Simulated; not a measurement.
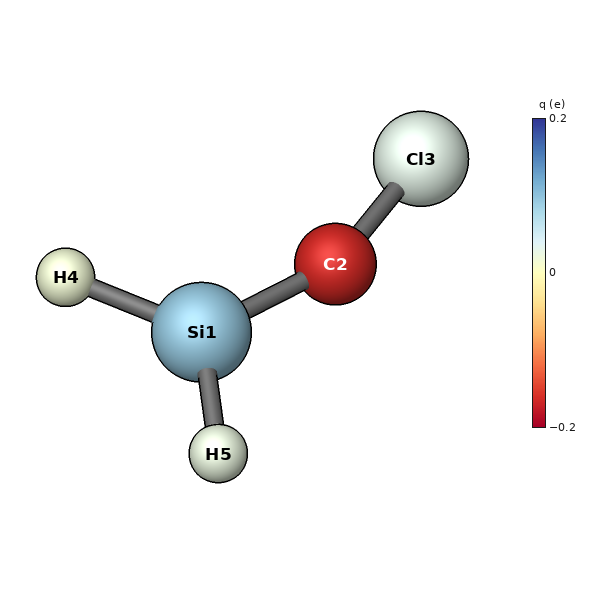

Atoms are coloured by their Mulliken charges. State: neutral, doublet. The geometry was computed by an optimisation with PBE0-D4/def2-TZVP. No frequency run is at hand to confirm it as a minimum. Properties computed with UKS PBE0-D4/def2-TZVP.

Give the Mulliken charges atom by atom.

```
atom  value (e)
 Si1       0.09
  C2      −0.16
 Cl3       0.03
  H4       0.02
  H5       0.02
```

Mulliken values depend strongly on the basis set and can even reverse the polarity of a bond.

Timing: the PBE0-D4/def2-TZVP relaxation behind this (5 atoms in its input) took 26 s on 2 threads of AMD EPYC 7B13. The host was shared with other jobs. The program was a development build.
